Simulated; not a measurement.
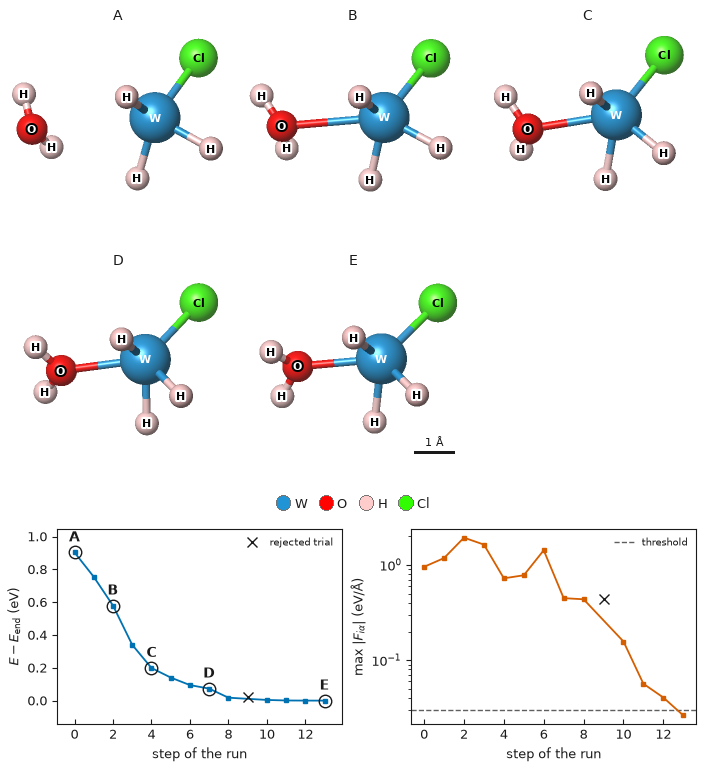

Frames of a relaxation of WH₅OCl, marked on the history of the run. A ball-and-stick model, seen at a tilt.

The run was meant to prepare an end point of a later path (reaction) calculation, from a guessed geometry; whether the relaxed structure still is that end point isn't judged here.

Computed with RKS PBE/def2-SVP.

The input:
```yaml
crystal:
  periodic: [false, false, false]
  atoms:
    - { symbol: W, position_ang: [-0.278776, -0.312704, -0.479717] }
    - { symbol: O, position_ang: [0.581057, 0.491729, 2.409821] }
    - { symbol: H, position_ang: [0.661142, -0.394968, 2.812674] }
    - { symbol: H, position_ang: [1.360938, 0.520505, 1.793569] }
    - { symbol: H, position_ang: [0.893999, 0.933144, -0.471104] }
    - { symbol: H, position_ang: [-1.730077, -0.093688, 0.39681] }
    - { symbol: Cl, position_ang: [0.215174, -2.359829, -1.209457] }
    - { symbol: H, position_ang: [-0.674657, 0.264411, -2.015397] }
basis:
  gaussian: { orbitals: def2-SVP }
hamiltonian:
  xc: pbe
relax:
  f_tol: 0.03
  max_steps: 50
```

Command:
```bash
dft run input.yaml --threads 1 --pin off --max-ram 2048MiB --backend cpu --events-out ev --progress --plain --runs-dir out
```

Q: Describe the path.

A: H3 moves most after the best rigid fit: 0.89 Å. By element the largest moves are H 0.89 Å, O 0.83 Å, W 0.36 Å, Cl 0.14 Å. Among the contacts that change: W1–O2 3.120 → 2.133 Å, W1–H3 3.425 → 2.786 Å, W1–H4 2.924 → 2.785 Å, W1–Cl7 2.229 → 2.253 Å. New bonds form, among them: W1–O2 (3.12 → 2.13 Å). Bond angles that change, for instance: H6–W1–H8 102.9° → 79.0°, Cl7–W1–H8 93.9° → 107.9°, H3–O2–H4 102.6° → 109.4°. The energy falls by 0.903 eV in 12 accepted moves (13 points after the start). The largest force component goes from 0.95 to 0.026 eV/Å. The line search rejected the trial step at point 9 of the run, counted from 0. The run took 53 s on 1 thread of Arm Neoverse V1, with other jobs on the host, peak memory 0.13 GiB. From step 0 to 2: O2 moves most (0.39 Å), energy −0.324 eV. From step 2 to 4: H atoms move most (0.34 Å), energy −0.380 eV. From step 4 to 7: H3 moves most (0.41 Å), energy −0.126 eV. From step 7 to 13: H5 moves most (0.24 Å), energy −0.073 eV.

```json
{"step": "0", "E − E(0), eV": "0.0000", "largest force component, eV/Å": "0.9530", "note": ""}
{"step": "1", "E − E(0), eV": "-0.1487", "largest force component, eV/Å": "1.1766", "note": ""}
{"step": "2", "E − E(0), eV": "-0.3238", "largest force component, eV/Å": "1.9275", "note": ""}
{"step": "3", "E − E(0), eV": "-0.5630", "largest force component, eV/Å": "1.6290", "note": ""}
{"step": "4", "E − E(0), eV": "-0.7040", "largest force component, eV/Å": "0.7222", "note": ""}
{"step": "5", "E − E(0), eV": "-0.7623", "largest force component, eV/Å": "0.7772", "note": ""}
{"step": "6", "E − E(0), eV": "-0.8082", "largest force component, eV/Å": "1.4212", "note": ""}
{"step": "7", "E − E(0), eV": "-0.8297", "largest force component, eV/Å": "0.4475", "note": ""}
{"step": "8", "E − E(0), eV": "-0.8850", "largest force component, eV/Å": "0.4353", "note": ""}
{"step": "9", "E − E(0), eV": "-0.8835", "largest force component, eV/Å": "0.4358", "note": "rejected"}
{"step": "10", "E − E(0), eV": "-0.8987", "largest force component, eV/Å": "0.1571", "note": ""}
{"step": "11", "E − E(0), eV": "-0.9020", "largest force component, eV/Å": "0.0566", "note": ""}
{"step": "12", "E − E(0), eV": "-0.9027", "largest force component, eV/Å": "0.0406", "note": ""}
{"step": "13", "E − E(0), eV": "-0.9029", "largest force component, eV/Å": "0.0264", "note": ""}
```

Limits of the set-up: the start holds two separate molecules, 2.3 Å apart at their closest, whose relative position is a soft coordinate and is computed without a dispersion correction.
